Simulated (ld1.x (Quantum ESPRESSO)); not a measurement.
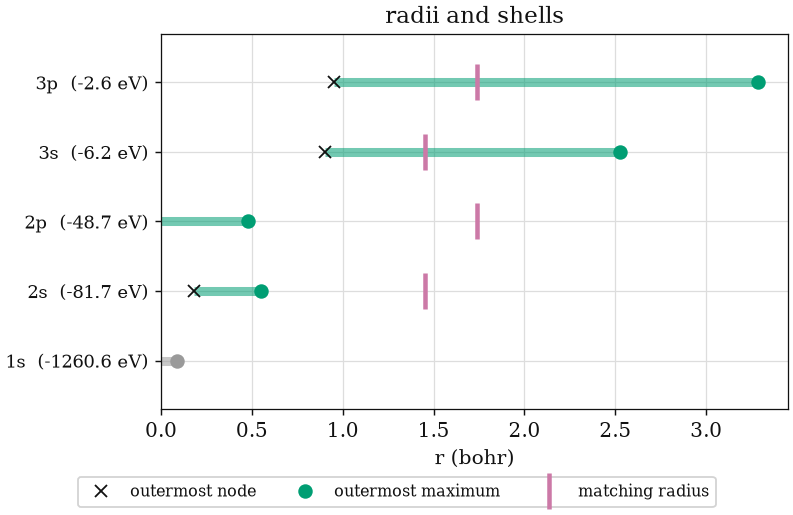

*Outer shells of the all-electron reference atom: each bar runs from the outermost node (or the nucleus) to the outermost maximum of u(r); the tick is the radius chosen for the pseudo-wave. Shells without a tick have no pseudo-wave of their own. Levels, nodes and maxima are from ld1.x, scalar-relativistic.*

- Radii against the shells: 2s: 1.45 bohr, outside the maximum; 2p: 1.74 bohr, outside the maximum; 3s: 1.45 bohr, between node and maximum; 3p: 1.74 bohr, between node and maximum. The s channel couldn't be tested for ghost states or cutoffs, since the overlap operator isn't positive definite there.

Run report: Mg, pseudopotential generation

Magnesium (Mg, Z = 12), core [He], reference valence 2s2 2p6 3s1.75 3p0 (an ion of charge +0.25), valence charge 10. Computed at this level: PAW potential, Wu–Cohen, scalar-relativistic, made with ld1.x (Quantum ESPRESSO) 7.5.

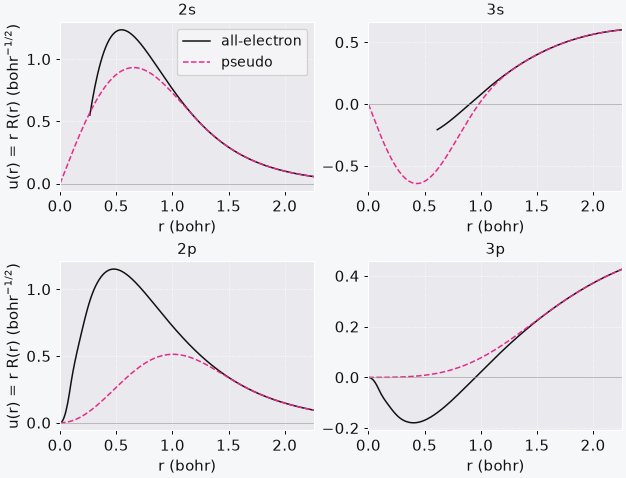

*All-electron valence functions (solid) with their pseudo partners (dashed). The innermost oscillations of some all-electron curves aren't drawn. Reference configuration 2s2 2p6 3s1.75 3p0.*

- Matching radii: 2s at 1.45 bohr; 3s at 1.45 bohr; 2p at 1.74 bohr; 3p at 1.74 bohr. The curves merge smoothly, so the plot gives these only roughly.
- Nodes of the pseudo-waves: 2s has no node; 3s has a node at about 1.0 bohr; 2p has no node; 3p has no node. A node in 3s is allowed, since a lower shell of the same l is also in the valence. 3p has no node although a lower shell of the same l is in the valence; a PAW or ultrasoft set allows that, since orthogonality runs through the overlap operator, but ld1.x picks states by counting nodes and can then end on another state. The potential isn't sound: its overlap operator has a negative eigenvalue, -1.

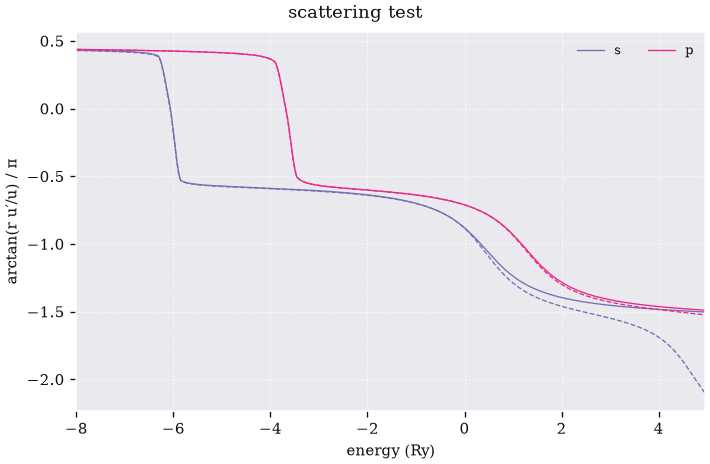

*Unwrapped phase arctan(r u′/u) in units of π against energy, all-electron (solid) and pseudo (dashed); the pseudo phase is matched to the all-electron one at the reference energy. Here u = r R(r).*

- Poles, where the radial function vanishes at the test radius: s: all-electron at -5.9 and 4.8 Ry, pseudo at -5.9 and 2.4 Ry; p: all-electron at -3.5 Ry, pseudo at -3.5 and 4.4 Ry.
- Range over which the phases agree within 0.05 rad: s: up to about 0.3 Ry; p: up to about 1.8 Ry.

Input and output of the run follow.

### Input
```
 &input
   title='Mg', zed=12., rel=1, dft='WC', iswitch=3,
   config='[Ne] 3s1.75 3p0',
   nld=2, rlderiv=1.90, eminld=-8.0, emaxld=5.0, deld=0.04
 /
 &inputp
   pseudotype=3, lpaw=.true., tm=.true., lloc=-1, rcloc=1.15,
   nlcc=.true., new_core_ps=.true., rcore=1.00,
   which_augfun='BG', rmatch_augfun=1.25,
   file_pseudopw='Mg.UPF', file_wfcaegen='ae.wfc', file_wfcncgen='nc.wfc', file_beta='beta', file_chi='chi', file_wfcusgen='us.wfc'
 /
4
2S  1  0   2.00   0.00  1.40  1.45  0.0
3S  2  0   1.75   0.00  1.40  1.45  0.0
2P  2  1   6.00   0.00  1.20  1.74  0.0
3P  3  1   0.00   0.00  1.20  1.74  0.0
 &test
   configts(1)='2s2 2p6 3s1.75 3p0'
 /
```

### Input of the test run
```
 &input
   title='Mg', zed=12., rel=1, dft='WC', iswitch=2,
   config='[Ne] 3s1.75 3p0'
 /
 &test
   file_pseudo='Mg.UPF', nconf=8,
   configts(1)='2s2 2p6 3s1.75 3p0',
   configts(2)='2s2 2p6 3s2 3p0',
   configts(3)='2s2 2p6 3s1 3p0',
   configts(4)='2s2 2p6 3s0 3p0',
   configts(5)='2s2 2p6 3s1 3p1',
   configts(6)='2s2 2p6 3s0 3p1',
   configts(7)='2s2 2p6 3s0 3p2',
   configts(8)='2s2 2p5 3s2 3p0'
 /
```

Run as:
```bash
ld1.x < Mg.in > Mg.out
```

### The program's output
```
     Program LD1 v.7.5
     --------------------------- All-electron run ----------------------------

     Mg
     scalar relativistic calculation

     atomic number is 12.00
     dft =WC   lsd =0 sic =0 latt =0  beta=0.20 tr2=1.0E-14
     Exchange-correlation= WC
                           (   1   4  11   4   0   0   0)
     mesh =1129 r(mesh) = 100.99726 a.u. xmin = -7.00 dx = 0.01250
     1 Ry =  13.60569312 eV, c = 137.03599908

     n l     nl                  e(Ry)          e(Ha)          e(eV)
     1 0     1S 1( 2.00)       -92.6537       -46.3269     -1260.6182
     2 0     2S 1( 2.00)        -6.0080        -3.0040       -81.7428
     2 1     2P 1( 6.00)        -3.5808        -1.7904       -48.7192
     3 0     3S 1( 1.75)        -0.4593        -0.2296        -6.2486
     3 1     3P 1( 0.00)        -0.1921        -0.0961        -2.6141

     final scf error:  6.4E-15 reached in  26 iterations

     Etot =    -400.066795 Ry,    -200.033397 Ha,   -5443.186036 eV

     Ekin =     400.533668 Ry,     200.266834 Ha,    5449.538176 eV
     Encl =    -958.502414 Ry,    -479.251207 Ha,  -13041.089705 eV
     Eh   =     190.084088 Ry,      95.042044 Ha,    2586.225765 eV
     Exc  =     -32.182136 Ry,     -16.091068 Ha,    -437.860272 eV

     normalization and overlap integrals

     s(1S/1S) =  1.000000  <r> =   0.1307  <r2> =    0.0230  r(max) =   0.0854
     s(2S/2S) =  1.000000  <r> =   0.6979  <r2> =    0.5867  r(max) =   0.5502
     s(2P/2P) =  1.000000  <r> =   0.6886  <r2> =    0.6097  r(max) =   0.4796
     s(3S/3S) =  1.000000  <r> =   3.0480  <r2> =   10.8249  r(max) =   2.5284
     s(3P/3P) =  1.000000  <r> =   4.1475  <r2> =   20.4554  r(max) =   3.2874

     ------------------------ End of All-electron run ------------------------

     --------------------- Generating PAW atomic setup --------------------

      Generating local potential from pseudized AE potential:
      Matching radius rcloc =   1.1500

      Local pseudo, rcloc= 1.150 Estimated cut-off energy=    18.18 Ry

      Computing core charge for nlcc:

       r > 1.00 : true rho core
      Core charge pseudized with two Bessel functions
      Integrated core pseudo-charge :   0.00
      Wfc-us  2S rcutus= 1.441  Estimated cut-off energy=    26.33 Ry
      Wfc-us  3S rcutus= 1.441  Estimated cut-off energy=    55.60 Ry
      Wfc-us  2P rcutus= 1.760  Estimated cut-off energy=    27.79 Ry
      Wfc-us  3P rcutus= 1.760  Estimated cut-off energy=    21.87 Ry

     Required augmentation: BG   radius:    1.250000
     Message from routine us2paw:
     WARNING: using Bloechl style augmentation functions is not a good idea, as analytical overlap are not implemented in pwscf: use BESSEL or GAUSS instead.
     Message from routine us2paw:
     WARNING: using Bloechl style augmentation functions is not a good idea, as analytical overlap are not implemented in pwscf: use BESSEL or GAUSS instead.
     Message from routine us2paw:
     WARNING: using Bloechl style augmentation functions is not a good idea, as analytical overlap are not implemented in pwscf: use BESSEL or GAUSS instead.
     Message from routine us2paw:
     WARNING: using Bloechl style augmentation functions is not a good idea, as analytical overlap are not implemented in pwscf: use BESSEL or GAUSS instead.
     Message from routine us2paw:
     WARNING: using Bloechl style augmentation functions is not a good idea, as analytical overlap are not implemented in pwscf: use BESSEL or GAUSS instead.
     Message from routine us2paw:
     WARNING: using Bloechl style augmentation functions is not a good idea, as analytical overlap are not implemented in pwscf: use BESSEL or GAUSS instead.
     Message from routine us2paw:
     WARNING: using Bloechl style augmentation functions is not a good idea, as analytical overlap are not implemented in pwscf: use BESSEL or GAUSS instead.
     Message from routine us2paw:
     WARNING: using Bloechl style augmentation functions is not a good idea, as analytical overlap are not implemented in pwscf: use BESSEL or GAUSS instead.
     Message from routine us2paw:
     WARNING: using Bloechl style augmentation functions is not a good idea, as analytical overlap are not implemented in pwscf: use BESSEL or GAUSS instead.
     Message from routine us2paw:
     WARNING: using Bloechl style augmentation functions is not a good idea, as analytical overlap are not implemented in pwscf: use BESSEL or GAUSS instead.
     Message from routine us2paw:
     WARNING: using Bloechl style augmentation functions is not a good idea, as analytical overlap are not implemented in pwscf: use BESSEL or GAUSS instead.
     Message from routine us2paw:
     WARNING: using Bloechl style augmentation functions is not a good idea, as analytical overlap are not implemented in pwscf: use BESSEL or GAUSS instead.
     Message from routine us2paw:
     WARNING: using Bloechl style augmentation functions is not a good idea, as analytical overlap are not implemented in pwscf: use BESSEL or GAUSS instead.
     Message from routine us2paw:
     WARNING: using Bloechl style augmentation functions is not a good idea, as analytical overlap are not implemented in pwscf: use BESSEL or GAUSS instead.
     Message from routine us2paw:
     WARNING: using Bloechl style augmentation functions is not a good idea, as analytical overlap are not implemented in pwscf: use BESSEL or GAUSS instead.
     Message from routine us2paw:
     WARNING: using Bloechl style augmentation functions is not a good idea, as analytical overlap are not implemented in pwscf: use BESSEL or GAUSS instead.
     Message from routine us2paw:
     WARNING: using Bloechl style augmentation functions is not a good idea, as analytical overlap are not implemented in pwscf: use BESSEL or GAUSS instead.
     Message from routine us2paw:
     WARNING: using Bloechl style augmentation functions is not a good idea, as analytical overlap are not implemented in pwscf: use BESSEL or GAUSS instead.
     Message from routine us2paw:
     WARNING: using Bloechl style augmentation functions is not a good idea, as analytical overlap are not implemented in pwscf: use BESSEL or GAUSS instead.
     Message from routine us2paw:
     WARNING: using Bloechl style augmentation functions is not a good idea, as analytical overlap are not implemented in pwscf: use BESSEL or GAUSS instead.
     Message from routine us2paw:
     WARNING: using Bloechl style augmentation functions is not a good idea, as analytical overlap are not implemented in pwscf: use BESSEL or GAUSS instead.
     Message from routine us2paw:
     WARNING: using Bloechl style augmentation functions is not a good idea, as analytical overlap are not implemented in pwscf: use BESSEL or GAUSS instead.
     Message from routine us2paw:
     WARNING: using Bloechl style augmentation functions is not a good idea, as analytical overlap are not implemented in pwscf: use BESSEL or GAUSS instead.
     Gaussians generated with zeta:    18.490000

     Estimated PAW energy = -140.787183 Ryd

     The PAW screened D coefficients
    -2.83240     0.78423     0.00000     0.00000
     0.78423     0.03863     0.00000     0.00000
     0.00000     0.00000    -3.54320    -0.23525
     0.00000     0.00000    -0.23525     0.04120

     The PAW descreened D coefficients (US)
     8.30392    -2.59666     0.00000     0.00000
    -2.59666    -3.42761     0.00000     0.00000
     0.00000     0.00000    19.40193     3.02782
     0.00000     0.00000     3.02782     0.33768

     ------------------- End of pseudopotential generation -------------------

     --------------------------- All-electron run ----------------------------

     Mg
     scalar relativistic calculation

     atomic number is 12.00
     dft = SLA  PW   WCX  PBC   lsd =0 sic =0 latt =0  beta=0.20 tr2=1.0E-14
     Exchange-correlation=  SLA  PW   WCX  PBC
                           (   1   4  11   4   0   0   0)
     mesh =1129 r(mesh) = 100.99726 a.u. xmin = -7.00 dx = 0.01250
     1 Ry =  13.60569312 eV, c = 137.03599908

     n l     nl                  e(Ry)          e(Ha)          e(eV)
     1 0     1S 1( 2.00)       -92.6537       -46.3269     -1260.6182
     2 0     2S 1( 2.00)        -6.0080        -3.0040       -81.7428
     2 1     2P 1( 6.00)        -3.5808        -1.7904       -48.7192
     3 0     3S 1( 1.75)        -0.4593        -0.2296        -6.2486
     3 1     3P 1( 0.00)        -0.1921        -0.0961        -2.6141

     final scf error:  6.4E-15 reached in  26 iterations

     Etot =    -400.066795 Ry,    -200.033397 Ha,   -5443.186036 eV

     Ekin =     400.533668 Ry,     200.266834 Ha,    5449.538176 eV
     Encl =    -958.502414 Ry,    -479.251207 Ha,  -13041.089705 eV
     Eh   =     190.084088 Ry,      95.042044 Ha,    2586.225765 eV
     Exc  =     -32.182136 Ry,     -16.091068 Ha,    -437.860272 eV

     normalization and overlap integrals

     s(1S/1S) =  1.000000  <r> =   0.1307  <r2> =    0.0230  r(max) =   0.0854
     s(2S/2S) =  1.000000  <r> =   0.6979  <r2> =    0.5867  r(max) =   0.5502
     s(2P/2P) =  1.000000  <r> =   0.6886  <r2> =    0.6097  r(max) =   0.4796
     s(3S/3S) =  1.000000  <r> =   3.0480  <r2> =   10.8249  r(max) =   2.5284
     s(3P/3P) =  1.000000  <r> =   4.1475  <r2> =   20.4554  r(max) =   3.2874

     ------------------------ End of All-electron run ------------------------

     Computing logarithmic derivative in   1.90859

       Warning: n=3, l=1 expected 1 nodes, found 0
       Setting wfc to zero for this iteration
       (This warning will only be printed once per wavefunction)

       Zero norm: self consistency problem; state:  4 (l=  1, j=0.0)
     Computing logarithmic derivative in   1.90859
     Computing the partial wave expansion
     R is outside the sphere for l=    0 j= 0.00
     R is outside the sphere for l=    0 j= 0.00
     R is outside the sphere for l=    1 j= 0.00
     R is outside the sphere for l=    1 j= 0.00

     ---------------------- Testing the pseudopotential ----------------------

     Mg
     scalar relativistic calculation

     atomic number is 12.00   valence charge is 10.00
     dft = SLA  PW   WCX  PBC   lsd =0 sic =0 latt =0  beta=0.20 tr2=1.0E-14
     mesh =1129 r(mesh) = 100.99726 xmin = -7.00 dx = 0.01250

     n l     nl             e AE (Ry)        e PS (Ry)    De AE-PS (Ry)
     1 0     2S   1( 2.00)       -6.00798       -6.00789       -0.00009
     2 1     2P   1( 6.00)       -3.58080       -3.58067       -0.00012
     2 0     3S   1( 1.75)       -0.45926       -0.45926       -0.00001
     3 1     3P   1( 0.00)       -0.19213       -0.19213        0.00000

     eps = 3.4E-16  iter =  8

     Etot =    -400.066795 Ry,    -200.033397 Ha,   -5443.186036 eV
     Etotps =  -140.787174 Ry,     -70.393587 Ha,   -1915.507084 eV

     Ekin =     130.979121 Ry,      65.489561 Ha,    1782.061731 eV
     Encl =    -336.839812 Ry,    -168.419906 Ha,   -4582.939116 eV
     Ehrt =      97.255758 Ry,      48.627879 Ha,    1323.231994 eV
     Ecxc =     -32.182241 Ry,     -16.091120 Ha,    -437.861693 eV
     (Ecc =      -0.000015 Ry,      -0.000007 Ha,      -0.000203 eV)

     ---------------------- End of pseudopotential test ----------------------
```

### Output of the test run (extracts)
```
     ---------------------- Testing the pseudopotential ----------------------

     Mg
     scalar relativistic calculation

     atomic number is 12.00   valence charge is 10.00
     dft =SLA  PW   WCX  PBC   lsd =0 sic =0 latt =0  beta=0.20 tr2=1.0E-14
     mesh =1129 r(mesh) = 100.99726 xmin = -7.00 dx = 0.01250

     n l     nl             e AE (Ry)        e PS (Ry)    De AE-PS (Ry)
     1 0     2S   1( 2.00)       -6.00798       -6.00789       -0.00009
     2 1     2P   1( 6.00)       -3.58080       -3.58067       -0.00012
     2 0     3S   1( 1.75)       -0.45926       -0.45926       -0.00001
     3 1     3P   1( 0.00)       -0.19213       -0.19213        0.00000

     eps = 4.0E-16  iter =  8

     Etot =    -400.066795 Ry,    -200.033397 Ha,   -5443.186036 eV
     Etotps =  -140.787174 Ry,     -70.393587 Ha,   -1915.507085 eV

     Ekin =     130.979121 Ry,      65.489561 Ha,    1782.061731 eV
     Encl =    -336.839812 Ry,    -168.419906 Ha,   -4582.939117 eV
     Ehrt =      97.255758 Ry,      48.627879 Ha,    1323.231994 eV
     Ecxc =     -32.182241 Ry,     -16.091120 Ha,    -437.861693 eV
     (Ecc =      -0.000015 Ry,      -0.000007 Ha,      -0.000203 eV)

     ---------------------- End of pseudopotential test ----------------------
```

### Results in brief

- outcome: generated, but the overlap operator is not positive, so unusable; ld1.x warns of wrong node counts
- configuration tests: test run stopped at test 1 of 7 (negative rho)
- lowest eigenvalue of the overlap operator S in a Bessel basis (separate test): -1 (s channel); it is negative, so in a basis up to 400 Ry S is not positive definite
- range over which the phases arctan(r u′/u) at the test radius agree within 0.05 rad (a looser test near the poles than one of phase shifts): s: up to about 0.3 Ry; p: up to about 1.8 Ry
- hardware: 1 CPU thread, shared host
- wall time: 2 s

### Notes

The s channel couldn't be tested for ghost states or cutoffs, since the overlap operator isn't positive definite there. ld1.x warns that it found 0 nodes in place of 1 for 3p. It picks states by counting nodes, so it can end on another state than the one meant. The reference test prints no difference at all for 3p, which can mean that ld1.x kept the all-electron value without solving for the state; the Bessel test puts 3p at −0.1921 Ry against −0.1921 Ry.
